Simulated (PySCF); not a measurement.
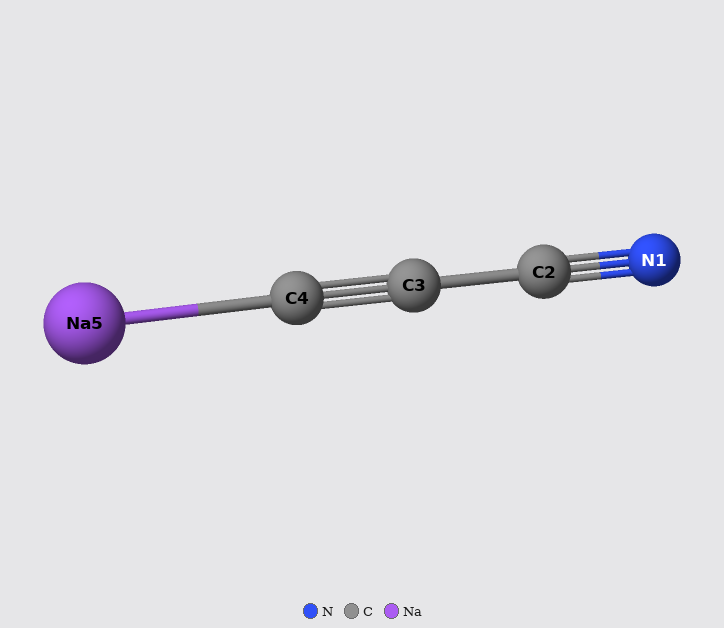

The computed structure is the end point of a PBE0-D3(BJ)/def2-SVP optimisation. No frequency run is at hand to confirm it as a minimum.

Give these bond angles: N1–C2–C3, C2–C3–C4, C3–C4–Na5.

| angle | degrees |
| --- | --- |
| N1–C2–C3 | 179.9 |
| C2–C3–C4 | 179.9 |
| C3–C4–Na5 | 179.1 |

Run time: the PBE0-D3(BJ)/def2-SVP geometry optimisation behind this (5 atoms in its input) took 5.5 s of wall time on one thread (processor not recorded).
